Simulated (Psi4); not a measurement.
# Single-point calculation, with input and output: CH3F2Si

System: CH3F2Si, multiplicity 2.
Method: r2SCAN/cc-pVTZ, UKS (Psi4 1.11).

The geometry comes from this level: PBE0-D4/def2-TZVP.

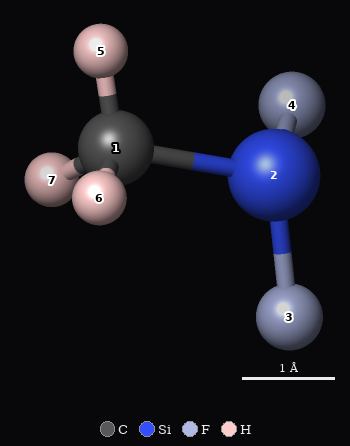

*The structure as given in the input (ball-and-stick view, seen at a tilt; atoms are numbered from 1 in the order of the input).*

Bond lengths as drawn: C–H 1.09 Å, C–Si 1.86 Å and F–Si 1.60 Å.

### The input (ch3f2si.dat)
```
memory 1.6 GB

molecule {
  0 2
  C     -0.51816290     1.37761034    -0.41196030
  Si     1.48362398    -1.49363953    -0.08598254
  F      2.03599093    -1.96077983     2.84554960
  F     -0.09618706    -3.88678869    -1.03179046
  H     -1.01894033     1.68903721    -2.38766896
  H      0.47753379     3.03811269     0.29725392
  H     -2.24839614     1.10794643     0.68823825
  units bohr
  symmetry c1
}

set {
  basis                cc-pVTZ
  reference            uks
  puream               true
  scf_type             df
  dft_radial_points    99
  dft_spherical_points 590
  maxiter              100
}

energy("r2scan")
```

Run on 1 thread of Intel Xeon (Sapphire Rapids), 16 GiB of memory available, shared host.

Launch command:
```bash
psi4 ch3f2si.dat ch3f2si.out -n 1
```

### Log
```
Psi4 1.11 release

   => Loading Basis Set <=

    Name: CC-PVTZ
    Role: ORBITAL
    Keyword: BASIS

         ---------------------------------------------------------
                                   SCF
                              UKS Reference
                        1 Threads,   1525 MiB Core
         ---------------------------------------------------------

  ==> Geometry <==

    Molecular point group: c1
    Full point group: C1

    Geometry (in Bohr), charge = 0, multiplicity = 2:

       Center              X                  Y                   Z               Mass
    ------------   -----------------  -----------------  -----------------  -----------------
         C           -1.374128544316     2.988404473885    -0.729209849171    12.000000000000
         SI           0.627658335684     0.117154603885    -0.403232089171    27.976926534650
         F            1.180025285684    -0.349985696115     2.528300050829    18.998403162730
         F           -0.952152704316    -2.275994556115    -1.349040009171    18.998403162730
         H           -1.874905974316     3.299831343885    -2.704918509171     1.007825032230
         H           -0.378431854316     4.648906823885    -0.019995629171     1.007825032230
         H           -3.104361784316     2.718740563885     0.370988700829     1.007825032230

  Running in c1 symmetry.

  Rotational constants: A =      0.23473  B =      0.20990  C =      0.12434 [cm^-1]
  Rotational constants: A =   7037.01868  B =   6292.50696  C =   3727.54853 [MHz]
  Nuclear repulsion =  171.902832817976105

  Charge       = 0
  Multiplicity = 2
  Electrons    = 41
  Nalpha       = 21
  Nbeta        = 20

  ==> Algorithm <==

  SCF Algorithm Type is DF.
  DIIS enabled.
  MOM disabled.
  Fractional occupation disabled.
  Guess Type is SAD.
  Energy threshold   = 1.00e-06
  Density threshold  = 1.00e-06
  Integral threshold = 1.00e-12

  ==> Primary Basis <==

  Basis Set: CC-PVTZ
    Blend: CC-PVTZ
    Number of shells: 60
    Number of basis functions: 166
    Number of Cartesian functions: 189
    Spherical Harmonics?: true
    Max angular momentum: 3

  ==> DFT Potential <==

   => LibXC <=

    Version 7.1.2

   => Composite Functional: R2SCAN <=

    r2SCAN Meta-GGA XC Functional  (0.1021/acs.jpclett.0c02405)

    Deriv               =              1
    GGA                 =           TRUE
    Meta                =           TRUE

    Exchange Hybrid     =          FALSE
    MP2 Hybrid          =          FALSE

   => Exchange Functionals <=

    1.0000   XC_MGGA_X_R2SCAN

   => Correlation Functionals <=

    1.0000   XC_MGGA_C_R2SCAN

   => LibXC Density Thresholds  <==

    XC_MGGA_C_R2SCAN:  1.00E-15
    XC_MGGA_X_R2SCAN:  1.00E-11

   => Molecular Quadrature <=

    Radial Scheme          =       TREUTLER
    Pruning Scheme         =           NONE
    Nuclear Scheme         =       TREUTLER

    Blocking Scheme        =         OCTREE
    BS radius alpha        =              1
    Pruning alpha          =              1
    Radial Points          =             99
    Spherical Points       =            590
    Total Points           =         389923
    Total Blocks           =           2791
    Max Points             =            256
    Max Functions          =            166
    Weights Tolerance      =       1.00E-15

   => Loading Basis Set <=

    Name: (CC-PVTZ AUX)
    Role: JKFIT
    Keyword: DF_BASIS_SCF

  ==> Integral Setup <==

  DFHelper Memory: AOs need 0.097 GiB; user supplied 0.097 GiB.
  SCF_SUBTYPE=INCORE selected. In-core MEM_DF algorithm will be used.
  Using in-core AOs.

  ==> MemDFJK: Density-Fitted J/K Matrices <==

    J tasked:                   Yes
    K tasked:                    No
    wK tasked:                   No
    Memory [MiB]:                99
    Algorithm:                 Core
    Schwarz Cutoff:           1E-12
    Mask sparsity (%):       2.6056
    Fitting Condition:        1E-10

   => Auxiliary Basis Set <=

  Basis Set: (CC-PVTZ AUX)
    Blend: CC-PVTZ-JKFIT
    Number of shells: 142
    Number of basis functions: 448
    Number of Cartesian functions: 538
    Spherical Harmonics?: true
    Max angular momentum: 4

  Cached 25.0% of DFT collocation blocks in 0.861 [GiB].

  Minimum eigenvalue in the overlap matrix is 1.8097408227E-03.
  Reciprocal condition number of the overlap matrix is 2.6825699544E-04.
    Using symmetric orthogonalization.

  ==> Pre-Iterations <==

  SCF Guess: Superposition of Atomic Densities via on-the-fly atomic UHF (no occupation information).

   -------------------------
    Irrep   Nso     Nmo
   -------------------------
     A        166     166
   -------------------------
    Total     166     166
   -------------------------

  ==> Iterations <==

                           Total Energy        Delta E     RMS |[F,P]|

   @DF-UKS iter SAD:  -528.56160394104029   -5.28562e+02   0.00000e+00
   @DF-UKS iter   1:  -528.80027608889577   -2.38672e-01   5.59099e-03 ADIIS/DIIS
   @DF-UKS iter   2:  -528.45780953037104    3.42467e-01   7.19101e-03 ADIIS/DIIS
   @DF-UKS iter   3:  -529.15069250477382   -6.92883e-01   7.92118e-04 ADIIS/DIIS
   @DF-UKS iter   4:  -529.15525385865772   -4.56135e-03   4.38348e-04 ADIIS/DIIS
   @DF-UKS iter   5:  -529.15714238290309   -1.88852e-03   1.48036e-04 ADIIS/DIIS
   @DF-UKS iter   6:  -529.15738184961174   -2.39467e-04   1.96189e-05 DIIS
   @DF-UKS iter   7:  -529.15738771299891   -5.86339e-06   6.24395e-06 DIIS
   @DF-UKS iter   8:  -529.15738843177826   -7.18779e-07   1.54767e-06 DIIS
   @DF-UKS iter   9:  -529.15738848324918   -5.14709e-08   4.44195e-07 DIIS
  Energy and wave function converged.

  ==> Post-Iterations <==

   Electrons on quadrature grid:
      Nalpha   =   21.0000003227 ; deviation = 3.227e-07
      Nbeta    =   20.0000002487 ; deviation = 2.487e-07
      Ntotal   =   41.0000005714 ; deviation = 5.714e-07

   @Spin Contamination Metric:   2.367298704E-03
   @S^2 Expected:                7.500000000E-01
   @S^2 Observed:                7.523672987E-01
   @S   Expected:                5.000000000E-01
   @S   Observed:                5.000000000E-01

    Orbital Energies [Eh]
    ---------------------

    Alpha Occupied:

       1A    -65.903432     2A    -24.487708     3A    -24.487683
       4A    -10.043893     5A     -5.263840     6A     -3.607862
       7A     -3.607178     8A     -3.603971     9A     -1.163261
      10A     -1.146177    11A     -0.693052    12A     -0.517435
      13A     -0.456708    14A     -0.428916    15A     -0.423718
      16A     -0.405215    17A     -0.393897    18A     -0.387934
      19A     -0.374502    20A     -0.347379    21A     -0.204669

    Alpha Virtual:

      22A      0.016439    23A      0.029263    24A      0.051090
      25A      0.104126    26A      0.108307    27A      0.136132
      28A      0.200669    29A      0.228679    30A      0.231112
      31A      0.233841    32A      0.263167    33A      0.278183
      34A      0.319744    35A      0.337190    36A      0.357633
      37A      0.383167    38A      0.468631    39A      0.471365
      40A      0.486685    41A      0.490899    42A      0.548665
      43A      0.669473    44A      0.690406    45A      0.716945
      46A      0.728977    47A      0.752534    48A      0.828594
      49A      0.838321    50A      0.852738    51A      0.883332
      52A      0.884253    53A      0.904963    54A      0.952151
      55A      0.960517    56A      0.975414    57A      0.995566
      58A      1.048986    59A      1.071129    60A      1.096405
      61A      1.147709    62A      1.177646    63A      1.186393
      64A      1.203385    65A      1.216420    66A      1.225794
      67A      1.272899    68A      1.312619    69A      1.374409
      70A      1.381138    71A      1.407892    72A      1.487969
      73A      1.501106    74A      1.508599    75A      1.569007
      76A      1.621952    77A      1.712334    78A      1.973203
      79A      2.035937    80A      2.055110    81A      2.067717
      82A      2.174811    83A      2.241601    84A      2.275980
      85A      2.321173    86A      2.420627    87A      2.502991
      88A      2.518730    89A      2.580988    90A      2.598903
      91A      2.624002    92A      2.654122    93A      2.753502
      94A      2.825383    95A      2.829527    96A      2.849210
      97A      2.900522    98A      2.998981    99A      3.018892
     100A      3.076203   101A      3.104738   102A      3.120453
     103A      3.144834   104A      3.191330   105A      3.385190
     106A      3.407278   107A      3.505459   108A      3.526197
     109A      3.539207   110A      3.619697   111A      3.637298
     112A      3.853046   113A      3.879604   114A      3.908680
     115A      3.982104   116A      4.094030   117A      4.100234
     118A      4.187524   119A      4.188005   120A      4.206916
     121A      4.366744   122A      4.642081   123A      4.656853
     124A      4.707677   125A      4.720345   126A      4.748317
     127A      4.843003   128A      4.850539   129A      5.028813
     130A      5.144954   131A      5.168147   132A      5.259891
     133A      5.265906   134A      5.293954   135A      5.386182
     136A      5.429777   137A      5.432872   138A      5.961528
     139A      5.968669   140A      6.935657   141A      6.939975
     142A      6.955572   143A      6.955963   144A      6.959957
     145A      6.960168   146A      6.973947   147A      6.989895
     148A      6.996489   149A      6.997563   150A      7.013246
     151A      7.019440   152A      7.049265   153A      7.052420
     154A      8.337279   155A      8.361092   156A      8.385092
     157A      8.429063   158A      8.645941   159A      8.662003
     160A      8.702939   161A      8.724178   162A      8.811379
     163A      8.853751   164A     11.003831   165A     11.019355
     166A     12.621417

    Beta Occupied:

       1A    -65.900245     2A    -24.485174     3A    -24.485148
       4A    -10.041341     5A     -5.261015     6A     -3.604286
       7A     -3.602002     8A     -3.599347     9A     -1.158956
      10A     -1.141825    11A     -0.687173    12A     -0.507541
      13A     -0.452152    14A     -0.420648    15A     -0.419122
      16A     -0.401928    17A     -0.389656    18A     -0.383591
      19A     -0.372658    20A     -0.333913

    Beta Virtual:

      21A     -0.102468    22A      0.046770    23A      0.055623
      24A      0.058888    25A      0.108935    26A      0.115375
      27A      0.154736    28A      0.224267    29A      0.243496
      30A      0.245057    31A      0.252422    32A      0.271303
      33A      0.283910    34A      0.335536    35A      0.365143
      36A      0.367201    37A      0.404874    38A      0.475845
      39A      0.484393    40A      0.497046    41A      0.499149
      42A      0.563407    43A      0.672903    44A      0.705864
      45A      0.724827    46A      0.737154    47A      0.762332
      48A      0.836998    49A      0.852628    50A      0.857025
      51A      0.887473    52A      0.902320    53A      0.928241
      54A      0.957714    55A      0.969345    56A      0.985851
      57A      1.009691    58A      1.063032    59A      1.084189
      60A      1.112929    61A      1.177782    62A      1.183112
      63A      1.200565    64A      1.221449    65A      1.227163
      66A      1.248014    67A      1.291546    68A      1.335887
      69A      1.388079    70A      1.388500    71A      1.420166
      72A      1.499289    73A      1.508452    74A      1.517811
      75A      1.576695    76A      1.630719    77A      1.723085
      78A      1.979558    79A      2.043647    80A      2.072036
      81A      2.077431    82A      2.185085    83A      2.248799
      84A      2.280725    85A      2.330546    86A      2.435130
      87A      2.512818    88A      2.531765    89A      2.588265
      90A      2.605558    91A      2.630648    92A      2.662381
      93A      2.759722    94A      2.832346    95A      2.838418
      96A      2.851963    97A      2.908702    98A      3.007359
      99A      3.025330   100A      3.085520   101A      3.108797
     102A      3.129894   103A      3.159616   104A      3.200398
     105A      3.385587   106A      3.418265   107A      3.510036
     108A      3.528164   109A      3.547295   110A      3.627218
     111A      3.641493   112A      3.857722   113A      3.883048
     114A      3.910364   115A      3.984508   116A      4.096096
     117A      4.105408   118A      4.188430   119A      4.190772
     120A      4.205615   121A      4.367922   122A      4.644586
     123A      4.668755   124A      4.715345   125A      4.724807
     126A      4.756057   127A      4.845001   128A      4.852834
     129A      5.033808   130A      5.149998   131A      5.175223
     132A      5.264831   133A      5.271704   134A      5.299523
     135A      5.392748   136A      5.430620   137A      5.435079
     138A      5.966357   139A      5.968939   140A      6.941943
     141A      6.944763   142A      6.961569   143A      6.962501
     144A      6.965536   145A      6.967147   146A      6.978343
     147A      6.998793   148A      7.005005   149A      7.005419
     150A      7.020300   151A      7.029216   152A      7.054953
     153A      7.059147   154A      8.345920   155A      8.367685
     156A      8.393358   157A      8.437552   158A      8.657660
     159A      8.671878   160A      8.711730   161A      8.729984
     162A      8.820955   163A      8.864758   164A     11.010762
     165A     11.026506   166A     12.625492

    Final Occupation by Irrep:
              A
    DOCC [    20 ]
    SOCC [     1 ]
    NA   [    21 ]
    NB   [    20 ]

  @DF-UKS Final Energy:  -529.15738848324918

   => Energetics <=

    Nuclear Repulsion Energy =            171.9028328179761047
    One-Electron Energy =               -1075.4413669564285101
    Two-Electron Energy =                 422.7709820244604089
    DFT Exchange-Correlation Energy =     -48.3898363692572246
    Empirical Dispersion Energy =           0.0000000000000000
    VV10 Nonlocal Energy =                  0.0000000000000000
    Total Energy =                       -529.1573884832491785

  UHF NO Occupations:
  HONO-2 :   19  A 1.9998736
  HONO-1 :   20  A 1.9991603
  HONO-0 :   21  A 1.0000000
  LUNO+0 :   22  A 0.0008397
  LUNO+1 :   23  A 0.0001264
  LUNO+2 :   24  A 0.0001133
  LUNO+3 :   25  A 0.0000323

Computation Completed

Properties will be evaluated at   0.000000,   0.000000,   0.000000 [a0]

Properties computed using the SCF density matrix

 Multipole Moments:

 ------------------------------------------------------------------------------------
     Multipole            Electronic (a.u.)      Nuclear  (a.u.)        Total (a.u.)
 ------------------------------------------------------------------------------------

 L = 1.  Multiply by 2.5417464519 to convert [e a0] to [Debye]
 Dipole X            :          2.6350497           -2.7644009           -0.1293513
 Dipole Y            :         -5.8732117            6.6042478            0.7310361
 Dipole Z            :          1.4692213           -1.7610934           -0.2918721
 Magnitude           :                                                    0.7977060

 ------------------------------------------------------------------------------------

	total time  =         99 seconds =       1.65 minutes

    Psi4 run time: 0:01:39.05
```

### Results in brief

| quantity | value |
| --- | --- |
| outcome | converged |
| total energy | −529.157388 hartree |
| basis functions | 166 |
| ⟨S²⟩ | 0.752 |
| dipole moment | 2.03 D |
| wall time | 1.7 min |
| peak memory | 1.3 GiB |
